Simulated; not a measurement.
**B6I: a trial structure relaxed**

Aim: relax a trial structure of B6I and see where it ends.

Method: DFT PBE, scalar-relativistic, plane waves, PAW.

**1. Starting point**

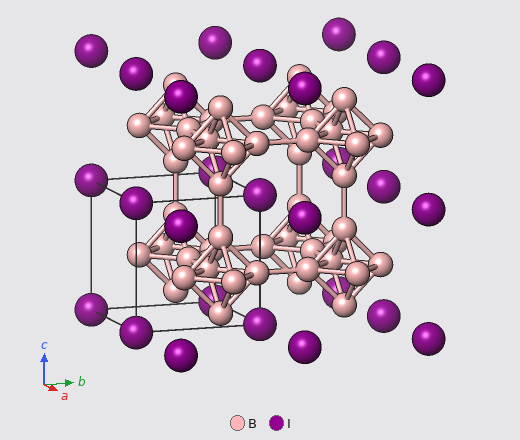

Start, viewed slightly off an axis; boron pink, iodine purple. 2×2×2 cells are drawn. Atoms on the faces are drawn again on the opposite ones.

Coordinates:

```cif
data_structure
_symmetry_space_group_name_H-M 'Pm-3m'
_symmetry_Int_Tables_number 221
_cell_length_a 4.5408
_cell_length_b 4.5408
_cell_length_c 4.5408
_cell_angle_alpha 90.000
_cell_angle_beta 90.000
_cell_angle_gamma 90.000
_cell_volume 93.63
loop_
_atom_site_label
_atom_site_type_symbol
_atom_site_symmetry_multiplicity
_atom_site_Wyckoff_symbol
_atom_site_fract_x
_atom_site_fract_y
_atom_site_fract_z
_atom_site_occupancy
B1 B 6 f 0.20700 0.50000 0.50000 1
I1 I 1 a 0.00000 0.00000 0.00000 1
```

A structure generator made this guess: species swapped into a database cell of YbB6 (Pm-3m, No. 221), with I on the Yb sites. Its size is a rough estimate.

**2. The guess as it stands, on a coarse mesh**

input.yaml

```yaml
crystal:
  lattice:
    - [4.54083223, 0.0, 0.0]
    - [0.0, 4.54083223, 0.0]
    - [0.0, 0.0, 4.54083223]
  atoms:
    - { symbol: B, position: [0.207, 0.5, 0.5] }
    - { symbol: B, position: [0.5, 0.207, 0.5] }
    - { symbol: B, position: [0.793, 0.5, 0.5] }
    - { symbol: B, position: [0.5, 0.793, 0.5] }
    - { symbol: B, position: [0.5, 0.5, 0.207] }
    - { symbol: B, position: [0.5, 0.5, 0.793] }
    - { symbol: I, position: [0.0, 0.0, 0.0] }
basis:
  ecutwfc: 420
kpoints:
  mp_grid: { grid: [4, 4, 4] }
hamiltonian:
  xc: pbe
scf:
  occupations: { method: gaussian, width: 0.1 }
  lower_state_search: "off"
output:
  forces: true
  stress: true
  eigenvalues: true
```

Command:

```sh
$ dft run input.yaml --threads 1 --pin off --max-ram 2048MiB --backend cpu --events-out ev --progress --plain --runs-dir out
```

Output, shortened:

```text
[...]
SCF converged after 7 iterations
Free energy (F): -8443.048152 eV
[...]
E sigma→0 (E₀):  -8443.036625 eV
Entropy (-TS):   -0.023055 eV (-3.294 meV/atom)
Fermi energy:    6.178131 eV
[...]
--- Forces (eV/Å), atoms counted from 1 ---
  atom   1  B     -0.73114893    -0.00000000     0.00000000
  atom   2  B      0.00000000    -0.73114893     0.00000000
  atom   3  B      0.73114893     0.00000000     0.00000000
  atom   4  B     -0.00000000     0.73114893     0.00000000
  atom   5  B     -0.00000000     0.00000000    -0.73114893
  atom   6  B     -0.00000000    -0.00000000     0.73114893
  atom   7  I     -0.00000000    -0.00000000     0.00000000
[...]
--- Stress (GPa, compression-positive) ---
      -16.377753       0.000000       0.000000
        0.000000     -16.377753      -0.000000
        0.000000       0.000000     -16.377753
  P = ⅓ Tr σ = -16.3778 GPa (-163.778 kbar)
--- Band table (eV; the first three rows and the last of 10) ---
  k-point 0: bands = ["-39.0714", "-39.0714", "-39.0697", "-39.0697", "-39.0697", "-7.3800", "-5.5512", "0.0945", "0.0945", "0.0945", "1.7942", "1.9434", "1.9434", "4.9420", "4.9420", "4.9420", "6.1563", "6.1563", "6.1563", "9.3464", "9.3464", "9.3464", "13.0111", "13.0111", "14.5026"]
[...]
```

Wall time 1.2 s (1 thread of Intel Xeon Platinum 8488C (Sapphire Rapids), shared host); peak memory 0.39 GiB.

Read-out: pressure -16.4 GPa, largest force 0.73 eV/Å, gap on this mesh none (metal). A guess like this is first relaxed loosely on the coarse mesh.

**3. Rough relaxation on the coarse mesh**

input.yaml, as its differences from that of step 2:

```diff
@@ -26 +26,6 @@
   eigenvalues: true
+relax:
+  adjacent_minimum: "off"
+  f_tol: 0.04
+  max_steps: 70
+  cell: { stress_tol: 0.4 }
```

Command:

```sh
$ dft run input.yaml --threads 1 --pin off --max-ram 2048MiB --backend cpu --events-out ev --progress --plain --runs-dir out
```

Output:

```text
Warning: RAYON_NUM_THREADS=1 ignored (pool sized by the plan → 1); use --threads N
Engine: dft, x86_64-unknown-linux-gnu
Pseudopotentials: kind: paw
Pseudopotential: B, paw, valence charge 3, recommended cutoff 420 eV (normal), B.paw
Pseudopotential: I, paw, valence charge 17, recommended cutoff 420 eV (normal), I.paw
Functional definition: PBE
  parameter kappa = 0.804
  parameter beta = 0.06672455060314922
  exchange = pbe_x(kappa = kappa, mu = beta*pi^2/3)
  correlation = pbe_c(beta = beta)
Crystal: 7 atoms, lattice volume = 93.628 Å³
Basis set: ecut = 420 eV, 1839 PW (Γ), exchange–correlation on 64×64×64 points (8 copies of the dense FFT grid, shifted against one another)
Bands: 25, of which v1, the nominal top of the filled ones, is band 18 counted from 1 (17 counted from 0)
Symmetry: 48 space group operations
Space group: Pm-3m (ITA 221), of the structure as read, at distance tolerance 4.5e-5 Å
k-points: 10 of 64
Non-local potential: B, projectors of the file, l = 0: 2, l = 1: 2, l = 2: 1
Non-local potential: I, projectors of the file, l = 0: 2, l = 1: 2, l = 2: 2, l = 3: 2
PAW form: soft (Blöchl's): semilocal exchange-correlation on the pseudo side does not see the compensation charge
PAW one-centre angular grid: B, 110 points (default); XC on 64 Gauss nodes
PAW one-centre angular grid: I, 590 points (default); XC on 64 Gauss nodes
Initial density: superposition of atomic densities (neutral atoms: chi_scale 0, normalization atom), corrected by the library's trained network
Initial wavefunctions: pseudopotential atomic-orbital guess
Functional: x = pbe(κ = 0.804, μ = 0.2195149727645171), c = pbe(β = 0.06672455060314922)
SCF iter   1: F=—  HF=-8443.178068 eV  |F-HF|=—  |Δ(HF+E_count)|=         —  Δρ=1.45e-2  dr2=7.47e-1  ethr=1.77e-3  ⟨swp⟩=7.2  Hψ=1301  notcnv=0  defer=9
preconditioner: auto → Kerker (q_TF=auto, 2.316 Å⁻¹)  [metal: Δε(μ)=0.060 eV  Ē_g=9.622 eV  σ=0.100 eV  W_gap=0.32  n_scr=18 (ndim 8)  ℏωp=19.2 eV  f_vac=0.000  D(μ)=3.41/eV (n_scr^D=26)]
SCF iter   2: F=—  HF=-8443.060289 eV  |F-HF|=—  |Δ(HF+E_count)|=   1.18e-1  Δρ=5.02e-3  dr2=6.47e-2  ethr=1.77e-3  ⟨swp⟩=1.7  Hψ=343  notcnv=0  defer=13
SCF iter   3: F=—  HF=-8443.048207 eV  |F-HF|=—  |Δ(HF+E_count)|=   1.21e-2  Δρ=2.27e-3  dr2=5.46e-3  ethr=1.85e-4  ⟨swp⟩=1.8  Hψ=250  notcnv=0  defer=14
SCF iter   4: F=—  HF=-8443.048098 eV  |F-HF|=—  |Δ(HF+E_count)|=   1.09e-4  Δρ=3.91e-4  dr2=1.04e-4  ethr=1.56e-5  ⟨swp⟩=2.1  Hψ=322  notcnv=0  defer=14
SCF iter   5: F=—  HF=-8443.048155 eV  |F-HF|=—  |Δ(HF+E_count)|=   5.75e-5  Δρ=1.21e-4  dr2=1.05e-5  ethr=2.98e-7  ⟨swp⟩=2.7  Hψ=345  notcnv=0  defer=14
SCF iter   6: F=—  HF=-8443.048152 eV  |F-HF|=—  |Δ(HF+E_count)|=   3.03e-6  Δρ=1.99e-5  dr2=3.84e-7  ethr=2.99e-8  ⟨swp⟩=2.0  Hψ=350  notcnv=0  defer=15
SCF iter   7: F=-8443.048152 eV  HF=-8443.048153 eV  |F-HF|=6.02e-8  |Δ(HF+E_count)|=   1.68e-7  Δρ=7.78e-6  dr2=9.85e-8  ethr=2.86e-10  ⟨swp⟩=11.9  Hψ=1275  notcnv=0
SCF 1 converged in 7 iterations: F = -8443.048152 eV  dr2 = 9.85e-8
relax step   1: F+E_penalty+E_count = -8443.04815248 eV  Δ(F+E_penalty+E_count) = +0.000e0 eV  max|allowed force component| = 7.312e-1 eV/Å  Δτ_max = 0.0000 Å  P = -16.378 GPa  Ω = 93.628 Å³  (7 SCF iters, dr2 threshold 1.00e-7 eV, accepted)
Crystal: 7 atoms, lattice volume = 80.862 Å³
Basis set: ecut = 420 eV, 1575 PW (Γ), exchange–correlation on 64×64×64 points (8 copies of the dense FFT grid, shifted against one another)
Initial density: handed on by an earlier stage of this run
Initial wavefunctions: those handed on with the density
SCF iter   1: F=—  HF=-8444.553133 eV  |F-HF|=—  |Δ(HF+E_count)|=         —  Δρ=2.86e-2  dr2=2.22e0  ethr=3.10e-3  ⟨swp⟩=6.4  Hψ=1123  notcnv=0  defer=2
preconditioner: auto → Resta (q_TF=auto, 2.373 Å⁻¹)  ε∞=5.0  [insulator: Δε(μ)=0.417 eV  Ē_g=10.360 eV  σ=0.100 eV  W_gap=0.58  n_scr=18 (ndim 8)  ℏωp=20.6 eV  f_vac=0.000  D(μ)=3.53/eV (n_scr^D=26)  ε∞_Penn≈5.0]
SCF iter   2: F=—  HF=-8444.043985 eV  |F-HF|=—  |Δ(HF+E_count)|=   5.09e-1  Δρ=9.23e-3  dr2=9.15e-2  ethr=3.10e-3  ⟨swp⟩=2.7  Hψ=405  notcnv=0  defer=17
preconditioner: auto → Kerker (q_TF=auto, 2.373 Å⁻¹)  [metal: Δε(μ)=0.053 eV  Ē_g=10.403 eV  σ=0.100 eV  W_gap=0.29  n_scr=18 (ndim 8)  ℏωp=20.6 eV  f_vac=0.000  D(μ)=4.09/eV (n_scr^D=32)]
SCF iter   3: F=—  HF=-8444.019426 eV  |F-HF|=—  |Δ(HF+E_count)|=   2.46e-2  Δρ=5.02e-3  dr2=2.31e-2  ethr=2.62e-4  ⟨swp⟩=1.5  Hψ=308  notcnv=0  defer=17
SCF iter   4: F=—  HF=-8444.012998 eV  |F-HF|=—  |Δ(HF+E_count)|=   6.43e-3  Δρ=8.81e-4  dr2=1.29e-3  ethr=6.60e-5  ⟨swp⟩=2.5  Hψ=357  notcnv=0  defer=17
SCF iter   5: F=—  HF=-8444.013086 eV  |F-HF|=—  |Δ(HF+E_count)|=   8.85e-5  Δρ=3.61e-4  dr2=1.26e-4  ethr=3.68e-6  ⟨swp⟩=2.2  Hψ=358  notcnv=0  defer=17
SCF iter   6: F=—  HF=-8444.013209 eV  |F-HF|=—  |Δ(HF+E_count)|=   1.23e-4  Δρ=6.63e-5  dr2=3.98e-6  ethr=3.60e-7  ⟨swp⟩=2.0  Hψ=363  notcnv=0  defer=17
SCF iter   7: F=-8444.013213 eV  HF=-8444.013214 eV  |F-HF|=3.08e-7  |Δ(HF+E_count)|=   4.72e-6  Δρ=1.71e-5  dr2=5.00e-7  ethr=2.00e-9  ⟨swp⟩=11.7  Hψ=1358  notcnv=0
SCF 2 converged in 7 iterations: F = -8444.013213 eV  dr2 = 5.00e-7
relax step   2: F+E_penalty+E_count = -8444.01321338 eV  Δ(F+E_penalty+E_count) = -9.651e-1 eV  max|allowed force component| = 1.985e-1 eV/Å  Δτ_max = 0.0365 Å  P = -3.858 GPa  Ω = 80.862 Å³  energy of the carried Pulay correction = +1.129e-2 eV  (7 SCF iters, dr2 threshold 7.00e-7 eV, accepted)
Crystal: 7 atoms, lattice volume = 78.103 Å³
Basis set: ecut = 420 eV, 1551 PW (Γ), exchange–correlation on 64×64×64 points (8 copies of the dense FFT grid, shifted against one another)
iter 1 solved again at ethr=9.22e-4 eV; its pass at ethr=3.10e-3 eV (dr2=3.23e-1 eV) is discarded
SCF iter   1: F=—  HF=-8444.107767 eV  |F-HF|=—  |Δ(HF+E_count)|=         —  Δρ=1.05e-2  dr2=3.24e-1  ethr=9.22e-4  ⟨swp⟩=1.6  Hψ=1390  notcnv=0
preconditioner: auto → Kerker (q_TF=auto, 2.387 Å⁻¹)  [metal: Δε(μ)=0.067 eV  Ē_g=10.573 eV  σ=0.100 eV  W_gap=0.36  n_scr=18 (ndim 8)  ℏωp=21.0 eV  f_vac=0.000  D(μ)=3.49/eV (n_scr^D=26)]
SCF iter   2: F=—  HF=-8444.052666 eV  |F-HF|=—  |Δ(HF+E_count)|=   5.51e-2  Δρ=3.65e-3  dr2=3.76e-2  ethr=9.22e-4  ⟨swp⟩=2.1  Hψ=303  notcnv=0
SCF iter   3: F=—  HF=-8444.045319 eV  |F-HF|=—  |Δ(HF+E_count)|=   7.35e-3  Δρ=1.39e-3  dr2=1.97e-3  ethr=1.07e-4  ⟨swp⟩=1.2  Hψ=309  notcnv=0  defer=1
SCF iter   4: F=—  HF=-8444.045068 eV  |F-HF|=—  |Δ(HF+E_count)|=   2.51e-4  Δρ=3.12e-4  dr2=1.22e-4  ethr=5.62e-6  ⟨swp⟩=2.1  Hψ=350  notcnv=0  defer=1
SCF iter   5: F=—  HF=-8444.045112 eV  |F-HF|=—  |Δ(HF+E_count)|=   4.36e-5  Δρ=1.15e-4  dr2=1.36e-5  ethr=3.50e-7  ⟨swp⟩=2.0  Hψ=354  notcnv=0  defer=1
SCF iter   6: F=-8444.045121 eV  HF=-8444.045121 eV  |F-HF|=2.74e-7  |Δ(HF+E_count)|=   9.06e-6  Δρ=2.41e-5  dr2=5.92e-7  ethr=2.00e-9  ⟨swp⟩=7.0  Hψ=1325  notcnv=0
SCF 3 converged in 6 iterations: F = -8444.045121 eV  dr2 = 5.92e-7
relax step   3: F+E_penalty+E_count = -8444.04512102 eV  Δ(F+E_penalty+E_count) = -3.191e-2 eV  max|allowed force component| = 2.402e-1 eV/Å  Δτ_max = 0.0007 Å  P = +0.477 GPa  Ω = 78.103 Å³  energy of the carried Pulay correction = +1.395e-2 eV  (6 SCF iters, dr2 threshold 7.00e-7 eV, accepted)
Crystal: 7 atoms, lattice volume = 78.398 Å³
iter 1 solved again at ethr=4.15e-6 eV; its pass at ethr=3.10e-3 eV (dr2=1.45e-3 eV) is discarded
SCF iter   1: F=—  HF=-8444.049280 eV  |F-HF|=—  |Δ(HF+E_count)|=         —  Δρ=1.37e-3  dr2=1.56e-3  ethr=4.15e-6  ⟨swp⟩=1.6  Hψ=1126  notcnv=0
preconditioner: auto → Kerker (q_TF=auto, 2.385 Å⁻¹)  [metal: Δε(μ)=0.078 eV  Ē_g=10.597 eV  σ=0.100 eV  W_gap=0.39  n_scr=18 (ndim 8)  ℏωp=21.0 eV  f_vac=0.000  D(μ)=4.24/eV (n_scr^D=32)]
SCF iter   2: F=—  HF=-8444.048904 eV  |F-HF|=—  |Δ(HF+E_count)|=   3.76e-4  Δρ=7.48e-4  dr2=4.56e-4  ethr=4.15e-6  ⟨swp⟩=1.0  Hψ=250  notcnv=0
SCF iter   3: F=—  HF=-8444.048755 eV  |F-HF|=—  |Δ(HF+E_count)|=   1.50e-4  Δρ=7.11e-5  dr2=4.57e-6  ethr=1.30e-6  ⟨swp⟩=2.1  Hψ=336  notcnv=0
SCF iter   4: F=-8444.048754 eV  HF=-8444.048754 eV  |F-HF|=1.09e-8  |Δ(HF+E_count)|=   9.94e-7  Δρ=2.73e-5  dr2=6.46e-7  ethr=2.00e-9  ⟨swp⟩=7.1  Hψ=1185  notcnv=0
SCF 4 converged in 4 iterations: F = -8444.048754 eV  dr2 = 6.46e-7
relax step   4: F+E_penalty+E_count = -8444.04875370 eV  Δ(F+E_penalty+E_count) = -3.633e-3 eV  max|allowed force component| = 4.946e-2 eV/Å  Δτ_max = 0.0043 Å  P = -0.027 GPa  Ω = 78.398 Å³  energy of the carried Pulay correction = +1.366e-2 eV  (4 SCF iters, dr2 threshold 7.00e-7 eV, accepted)
Crystal: 7 atoms, lattice volume = 78.381 Å³
iter 1 solved again at ethr=1.87e-6 eV; its pass at ethr=3.10e-3 eV (dr2=6.56e-4 eV) is discarded
SCF iter   1: F=—  HF=-8444.049040 eV  |F-HF|=—  |Δ(HF+E_count)|=         —  Δρ=5.59e-4  dr2=6.74e-4  ethr=1.87e-6  ⟨swp⟩=1.0  Hψ=1118  notcnv=0
preconditioner: auto → Kerker (q_TF=auto, 2.385 Å⁻¹)  [metal: Δε(μ)=0.069 eV  Ē_g=10.602 eV  σ=0.100 eV  W_gap=0.35  n_scr=18 (ndim 8)  ℏωp=21.0 eV  f_vac=0.000  D(μ)=4.26/eV (n_scr^D=32)]
SCF iter   2: F=—  HF=-8444.048921 eV  |F-HF|=—  |Δ(HF+E_count)|=   1.19e-4  Δρ=2.04e-4  dr2=7.29e-5  ethr=1.87e-6  ⟨swp⟩=1.0  Hψ=250  notcnv=0
SCF iter   3: F=—  HF=-8444.048933 eV  |F-HF|=—  |Δ(HF+E_count)|=   1.12e-5  Δρ=5.06e-5  dr2=3.08e-6  ethr=2.08e-7  ⟨swp⟩=2.3  Hψ=329  notcnv=0
SCF iter   4: F=-8444.048931 eV  HF=-8444.048932 eV  |F-HF|=5.20e-8  |Δ(HF+E_count)|=   1.01e-6  Δρ=8.64e-6  dr2=9.64e-8  ethr=4.37e-10  ⟨swp⟩=4.5  Hψ=1155  notcnv=0
SCF 5 converged in 4 iterations: F = -8444.048931 eV  dr2 = 9.64e-8
relax step   5: F+E_penalty+E_count = -8444.04893148 eV  Δ(F+E_penalty+E_count) = -1.778e-4 eV  max|allowed force component| = 9.743e-4 eV/Å  Δτ_max = 0.0011 Å  P = -0.002 GPa  Ω = 78.381 Å³  energy of the carried Pulay correction = +1.368e-2 eV  (4 SCF iters, dr2 threshold 1.53e-7 eV, accepted)
Basis set: ecut = 420 eV, 1551 PW (Γ), exchange–correlation on 60×60×60 points (8 copies of the dense FFT grid, shifted against one another)
Initial wavefunctions: pseudopotential atomic-orbital guess (no wavefunctions were taken with the density)
iter 1 solved again at ethr=8.47e-8 eV; its pass at ethr=3.10e-3 eV (dr2=2.97e-5 eV) is discarded
SCF iter   1: F=—  HF=-8444.040757 eV  |F-HF|=—  |Δ(HF+E_count)|=         —  Δρ=2.68e-4  dr2=6.10e-6  ethr=8.47e-8  ⟨swp⟩=3.1  Hψ=1976  notcnv=0
preconditioner: auto → Kerker (q_TF=auto, 2.385 Å⁻¹)  [metal: Δε(μ)=0.078 eV  Ē_g=10.601 eV  σ=0.100 eV  W_gap=0.39  n_scr=18 (ndim 8)  ℏωp=21.0 eV  f_vac=0.000  D(μ)=4.24/eV (n_scr^D=32)]
SCF iter   2: F=—  HF=-8444.040785 eV  |F-HF|=—  |Δ(HF+E_count)|=   2.76e-5  Δρ=1.43e-4  dr2=1.61e-6  ethr=1.74e-8  ⟨swp⟩=2.0  Hψ=425  notcnv=0
SCF iter   3: F=—  HF=-8444.040795 eV  |F-HF|=—  |Δ(HF+E_count)|=   1.08e-5  Δρ=1.91e-5  dr2=4.01e-8  ethr=4.59e-9  ⟨swp⟩=2.0  Hψ=375  notcnv=0
SCF iter   4: F=-8444.040796 eV  HF=-8444.040796 eV  |F-HF|=3.35e-10  |Δ(HF+E_count)|=   2.08e-7  Δρ=2.13e-6  dr2=2.59e-9  ethr=1.28e-11  ⟨swp⟩=8.2  Hψ=1146  notcnv=0
SCF 6 converged in 4 iterations: F = -8444.040796 eV  dr2 = 2.59e-9
relax step   6: F+E_penalty+E_count = -8444.04079562 eV  Δ(F+E_penalty+E_count) = +8.136e-3 eV  max|allowed force component| = 1.843e-3 eV/Å  Δτ_max = 0.0000 Å  P = -0.107 GPa  Ω = 78.381 Å³  stress off target by 1.07e-1 GPa  SCF on the basis re-selected at this cell (its energy is not comparable with the rows above)  (4 SCF iters)
basis re-selected at this cell: Δ(F+E_penalty+E_count) = +8.136e-3 eV, ΔP = -0.106 GPa vs the last step (what re-selecting the basis moved, of the pressure what is left beyond the Pulay correction that the steps carried, after the strain that the cell walked since its last selection, with what the two solves' SCF thresholds leave and, on support functions, any second-order correction that the steps lacked; it is no measure of the basis error at this ecutwfc). The dense FFT grid was sized anew with the basis: this SCF ran on 30×30×30 points, the steps before it on 32×32×32, so part of this shift can come from that change (see relax.cell in the input reference). This SCF's stress stands 1.07e-1 GPa from its target on what of the cell is left free (relax.cell.stress_tol is 4.00e-1 GPa) and its largest allowed force component is 1.84e-3 eV/Å (relax.f_tol is 4.00e-2 eV/Å): within both
SCF converged after 4 iterations
Free energy (F): -8444.040796 eV
Harris-Foulkes:  -8444.040796 eV  (|F-HF|=3.35e-10)
Internal energy: -8444.019590 eV  (E = F + TS)
E sigma→0 (E₀):  -8444.030193 eV
Entropy (-TS):   -0.021206 eV (-3.029 meV/atom)
Fermi energy:    8.590063 eV
--- Per-component energies (eV) ---
  E_band       = -296.400259
  E_kinetic    = 472.573275
  E_local      = -1904.056327  (includes V_loc(G=0)·N_el)
  E_nonlocal   = -20.885348
  E_hartree    = 968.119069
  E_xc         = -318.370050
  E_vxc        = -354.061172  (∫ρ·V_xc dr)
  E_paw        = -5284.100252  (= ΣΔE_a)
  E_vpaw       = -426.208076  (= ΣTr[D̂ρ^β])
  E_aug_tail   = -0.000079  (compensation charges beyond the density's cutoff)
  E_ewald      = -2357.299877
  E_smearing   = -0.021206  (= −TS)
  E_closure    = 0.000000  (closes the sum)
  Σ components = -8444.040796   (vs F -8444.040796, Δ=0.00e0)
--- Forces (eV/Å), atoms counted from 1 ---
  atom   1  B     -0.00184341    -0.00000000    -0.00000000
  atom   2  B     -0.00000000    -0.00184341     0.00000000
  atom   3  B      0.00184341     0.00000000    -0.00000000
  atom   4  B      0.00000000     0.00184341    -0.00000000
  atom   5  B      0.00000000    -0.00000000    -0.00184341
  atom   6  B     -0.00000000     0.00000000     0.00184341
  atom   7  I     -0.00000000    -0.00000000     0.00000000
  max |Σ_I F_I| component: 1.17e-17 eV/Å
--- Stress (GPa, compression-positive) ---
       -0.107481      -0.000000      -0.000000
       -0.000000      -0.107481      -0.000000
       -0.000000      -0.000000      -0.107481
  P = ⅓ Tr σ = -0.1075 GPa (-1.075 kbar)
--- Band table (eV; the first three rows and the last of 10) ---
  k-point 0: bands = ["-37.1704", "-37.1704", "-37.1680", "-37.1680", "-37.1680", "-6.2190", "-3.5584", "1.7533", "1.7533", "1.7533", "3.5132", "3.5189", "3.5189", "7.2957", "7.2957", "7.2957", "8.5025", "8.5025", "8.5025", "11.3078", "11.3078", "11.3078", "15.0238", "15.0238", "17.6974"]
  k-point 1: bands = ["-37.1704", "-37.1702", "-37.1680", "-37.1680", "-37.1680", "-5.8851", "-3.9758", "1.0036", "2.1036", "2.1036", "2.7531", "3.6327", "5.2897", "5.9173", "5.9173", "7.7356", "8.5777", "8.7619", "8.7619", "10.2727", "12.4710", "12.4710", "15.6608", "16.6245", "16.8825"]
  k-point 2: bands = ["-37.1704", "-37.1699", "-37.1681", "-37.1681", "-37.1679", "-4.9963", "-4.9842", "0.9029", "1.9700", "2.6661", "2.6661", "3.7578", "4.7030", "4.7030", "6.8837", "7.9507", "8.6568", "9.0214", "9.0214", "9.5549", "12.7224", "12.7224", "15.2616", "15.9626", "17.3638"]
  k-point 9: bands = ["-37.1697", "-37.1697", "-37.1682", "-37.1682", "-37.1682", "-4.3941", "-4.2761", "0.4869", "0.4869", "0.4869", "2.6930", "2.6930", "2.6930", "7.4602", "7.4602", "7.4602", "9.6313", "9.6313", "9.6313", "14.1135", "15.9557", "15.9557", "15.9557", "16.6812", "16.6812"]
--- Relaxed structure (5 steps of the walk, 5 accepted, 1 SCFs on fresh bases) ---
  F+E_penalty+E_count = -8444.04079562 eV   max|allowed force component| = 1.843e-3 eV/Å   (the final SCF, on the basis selected at the relaxed cell)
  cell:  # Å, volume = 78.3812 Å³
    - [4.2796077615185695, -5.7777898331617076e-34, -7.703719777548943e-34]
    - [-1.925929944387236e-33, 4.2796077615185695, 0.0]
    - [-1.6049416203226967e-33, 0.0, 4.2796077615185695]
  atoms:
    - { symbol: B, position: [0.20000972800848887, 0.5, 0.5] }
    - { symbol: B, position: [0.5, 0.20000972800848887, 0.5] }
    - { symbol: B, position: [0.7999902719915112, 0.5, 0.5] }
    - { symbol: B, position: [0.5, 0.7999902719915112, 0.5] }
    - { symbol: B, position: [0.5, 0.5, 0.20000972800848887] }
    - { symbol: B, position: [0.5, 0.5, 0.7999902719915112] }
    - { symbol: I, position: [-3.752057298643323e-20, -2.4900016618269577e-19, 6.821922361169517e-21] }
```

Wall time 7.5 s (1 thread of Intel Xeon Platinum 8488C (Sapphire Rapids), shared host); peak memory 0.41 GiB.

Relaxation path:

| step | energy from step 1 (eV/cell) | largest force component (eV/Å) | pressure (GPa) | volume (Å³) |
| --- | --- | --- | --- | --- |
| 1 | 0.0000 | 0.7312 | -16.38 | 93.63 |
| 2 | -0.9651 | 0.1985 | -3.86 | 80.86 |
| 3 | -0.9970 | 0.2402 | 0.48 | 78.10 |
| 4 | -1.0006 | 0.0495 | -0.03 | 78.40 |
| 5 | -1.0008 | 0.0010 | 0.00 | 78.38 |
| 6 | -0.9926 | 0.0018 | -0.11 | 78.38 |

Step 1 is the start. Step 6 repeats the geometry before it on a plane-wave basis chosen anew for that cell, so its energy need not be comparable with the rows above.

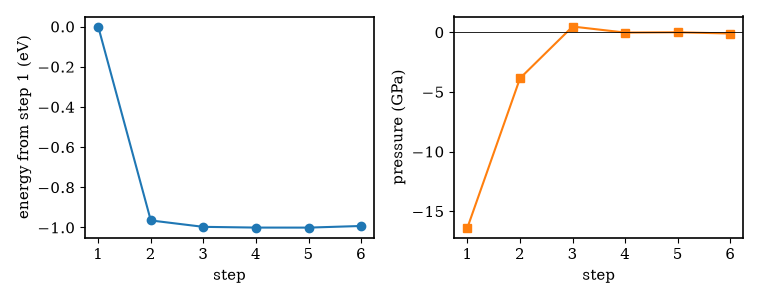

Energy and pressure along the relaxation.

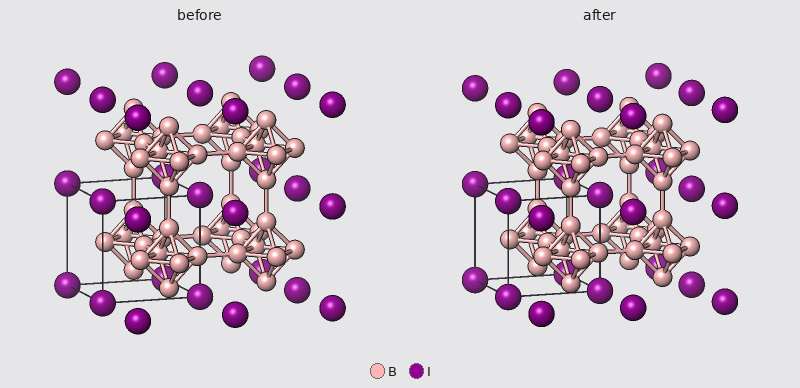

The structure before (left) and after (right) the relaxation, drawn at the same scale.

|  | before | after | change |
| --- | --- | --- | --- |
| a (Å) | 4.541 | 4.280 | -5.8 % |
| b (Å) | 4.541 | 4.280 | -5.8 % |
| c (Å) | 4.541 | 4.280 | -5.8 % |
| volume (Å³/atom) | 13.38 | 11.20 | -16.3 % |
| shortest distance (Å) | 1.880 | 1.712 | -8.9 % |
| space group (0.01 Å) | Pm-3m | Pm-3m | same |

Forces and stress were held to the start's 48 operations: a distortion of lower symmetry was not tested.

(Part 1 of 2 ends here.)
